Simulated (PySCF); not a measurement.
C4H11OPSi: NMR shielding calculation

The run: NMR shielding calculation of C4H11OPSi. Method and program: GIAO B3LYP/pcSseg-1 NMR shielding, non-relativistic, gas phase (PySCF 2.14.0).

The geometry comes from this level: GFN2-xTB, coordinate held. Figures and captions count atoms from 1; the log counts them from 0 in places.

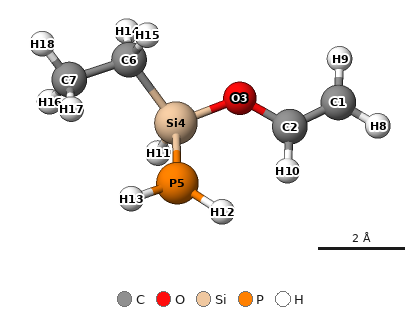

Fig. 1: The input geometry (ball-and-stick view, seen at a tilt; atoms are numbered from 1 in the order of the input).

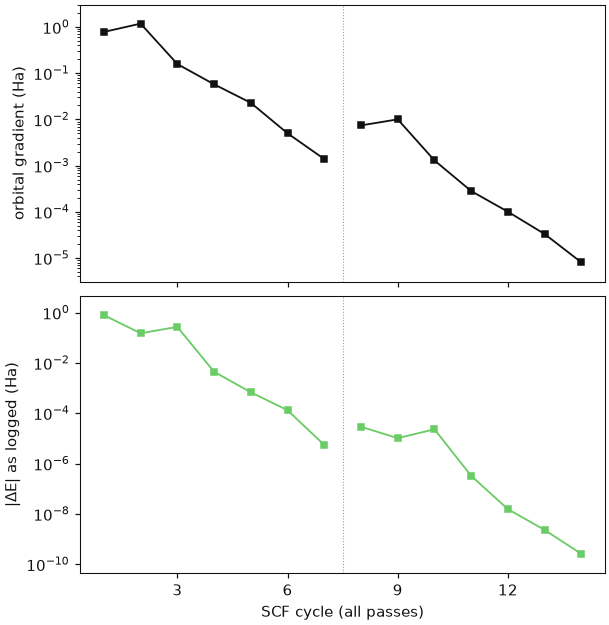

Fig. 2: Convergence of the self-consistent field: orbital gradient and size of the energy change against the SCF cycle. The dotted line marks the change from a coarse to the final integration grid. The first 7 cycles use a coarse grid, the final grid takes over at cycle 8, and the field converges after 14 cycles in all.

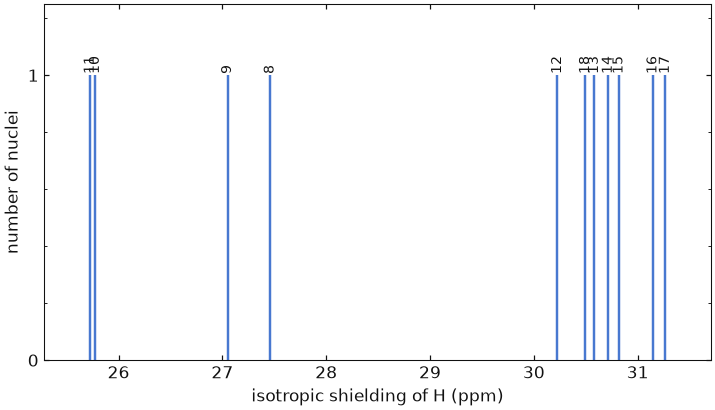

Fig. 3: Isotropic shieldings of the hydrogen nuclei in this fixed geometry, labelled by atom number; shielding grows to the right, so chemical shift grows to the left. The least shielded is H11 (25.7 ppm), the most shielded H17 (31.3 ppm).

These pictures come from the run below.

Input file
```
{"job": {"kind": "nmr", "xc": "B3LYP", "basis": "pcSseg-1", "every": 1, "pop": false}, "charge": 0, "multiplicity": 1}
C      3.624855    -0.127990    -0.613524
C      2.500319    -0.107802     0.078330
O      1.297163    -0.290742    -0.494992
Si    -0.148701    -0.479820     0.217241
P     -0.331238     0.960869     1.854588
C     -1.452921    -0.136987    -1.108896
C     -2.843926    -0.158208    -0.497278
H      4.572914     0.028466    -0.136105
H      3.618939    -0.304562    -1.674265
H      2.476703     0.068223     1.149695
H     -0.228542    -1.849427     0.754027
H      0.643876     1.607552     2.519670
H     -1.497103     1.358678     2.394454
H     -1.389864    -0.889300    -1.894581
H     -1.276740     0.830836    -1.579968
H     -3.062106    -1.138943    -0.080587
H     -2.911943     0.571448     0.309067
H     -3.605266     0.079280    -1.238202
```

The first line tells a small driver script what to run in PySCF; the rest is the geometry in Å.

Launch command:
```bash
OMP_NUM_THREADS=1 python <driver script> task.json out
```

Log
```
coarse grid: 15504 points
cycle   1  E = -864.9081224171  dE =  7.870e-01  |g| = 7.804e-01  |ddm| = 3.806e+00
cycle   2  E = -864.7579808738  dE =  1.501e-01  |g| = 1.181e+00  |ddm| = 1.690e+00
cycle   3  E = -865.0268290750  dE = -2.688e-01  |g| = 1.576e-01  |ddm| = 1.185e+00
cycle   4  E = -865.0312635275  dE = -4.434e-03  |g| = 5.743e-02  |ddm| = 1.640e-01
cycle   5  E = -865.0319418305  dE = -6.783e-04  |g| = 2.283e-02  |ddm| = 6.147e-02
cycle   6  E = -865.0320727802  dE = -1.309e-04  |g| = 5.000e-03  |ddm| = 2.281e-02
cycle   7  E = -865.0320782242  dE = -5.444e-06  |g| = 1.386e-03  |ddm| = 4.679e-03
final grid: 138984 points
cycle   8  E = -865.0904626123  dE = -2.886e-05  |g| = 7.418e-03  |ddm| = 1.935e-02
cycle   9  E = -865.0904524246  dE =  1.019e-05  |g| = 1.002e-02  |ddm| = 1.296e-02
cycle  10  E = -865.0904753315  dE = -2.291e-05  |g| = 1.294e-03  |ddm| = 7.866e-03
cycle  11  E = -865.0904756547  dE = -3.232e-07  |g| = 2.812e-04  |ddm| = 1.317e-03
cycle  12  E = -865.0904756701  dE = -1.534e-08  |g| = 1.004e-04  |ddm| = 2.957e-04
cycle  13  E = -865.0904756724  dE = -2.282e-09  |g| = 3.302e-05  |ddm| = 9.441e-05
cycle  14  E = -865.0904756726  dE = -2.551e-10  |g| = 8.039e-06  |ddm| = 3.231e-05
converged SCF energy = -865.0904756726

GIAO shielding tensors (ppm)
atom      isotropic    diamagn.    paramagn.     s11        s22        s33       span
  0 C       81.562     253.443    -171.881    -23.992    112.640    156.038    180.030
  1 C       29.386     252.933    -223.547    -80.273     67.852    100.580    180.853
  2 O      206.309     401.923    -195.614    131.012    202.139    285.777    154.765
  3 Si     343.991     881.449    -537.458    296.945    344.587    390.439     93.494
  4 P      616.942     973.306    -356.364    497.866    590.228    762.732    264.866
  5 C      164.667     254.758     -90.091    156.782    163.840    173.378     16.596
  6 C      175.794     246.796     -71.001    170.196    173.973    183.214     13.019
  7 H       27.459      28.113      -0.654     25.005     26.378     30.995      5.990
  8 H       27.049      31.570      -4.521     23.986     25.427     31.735      7.749
  9 H       25.776      31.557      -5.781     21.436     24.229     31.663     10.227
 10 H       25.726      30.659      -4.933     22.388     24.160     30.629      8.240
 11 H       30.227      33.102      -2.875     23.703     27.905     39.073     15.370
 12 H       30.583      32.964      -2.381     23.749     28.498     39.501     15.753
 13 H       30.716      32.479      -1.763     26.000     29.449     36.698     10.698
 14 H       30.819      33.642      -2.823     26.974     29.395     36.089      9.116
 15 H       31.146      29.701       1.445     27.163     28.845     37.428     10.265
 16 H       31.265      31.373      -0.108     25.264     32.417     36.115     10.851
 17 H       30.496      27.605       2.891     25.551     27.775     38.162     12.611
```

Summary

| quantity | value |
| --- | --- |
| outcome | converged |
| total energy | −865.090476 hartree |
| HOMO | −5.72 eV |
| LUMO | −0.61 eV |
| dipole moment | 0.71 D |
| isotropic shielding, C | 29.4 to 175.8 ppm |
| isotropic shielding, O | 206.3 ppm |
| isotropic shielding, Si | 344.0 ppm |
| isotropic shielding, P | 616.9 ppm |
| isotropic shielding, H | 25.7 to 31.3 ppm |
| hardware | 1 CPU thread, shared host |
| wall time | 31 s |
| peak memory | 0.85 GiB |

Hardware: one thread of Arm Neoverse V1. The machine was shared with other jobs.
